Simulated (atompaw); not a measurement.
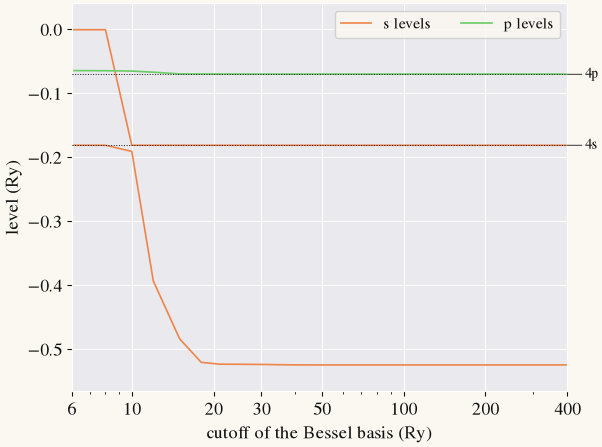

The pseudo-atom Hamiltonian at the reference potential is diagonalised in spherical Bessel functions (20 bohr box) up to the cutoff. Curves: the lowest levels of each channel that holds a bound state. Dotted lines: the all-electron valence levels.

K (Z = 19), PAW, made with atompaw 4.2.0.5 (PBEsol, scalar-relativistic). Core [Ar], reference 4s0.75 4p0.25. Waves: 4s (bound): rc 3.00 bohr; 4s channel at 3.35 Ry: rc 3.00 bohr; 4p (bound): rc 3.00 bohr; 4p channel at 3.6 Ry: rc 3.00 bohr; 3d channel at 0.05 Ry: rc 3.00 bohr. Local part: troulliermartins scheme with l = 3 at 0 Ry, radius 2.55 bohr. Core correction: smooth core density matched at 2.15 bohr. Augmentation charge: gaussian compensation charge, radius 2.75 bohr; PAW radius 3.00 bohr; waves and projectors: custom rrkj vanderbiltortho.

### Is there a ghost state?

Ghost state below the valence levels: s at -7.1 eV. A ghost is a curve that settles on no dotted line: a bound state with no counterpart among the valence levels. In Ry: s -0.53.

### From which cutoff on does the ghost show?

The lowest s curve lies clearly below the lowest valence level of its channel from about 12 Ry on and ends at -0.53 Ry.

### Read the all-electron valence levels.

4s: -0.18 Ry; 4p: -0.07 Ry.

Time and hardware: the atompaw run behind this needed 4.6 s of wall time on one thread (processor not recorded).
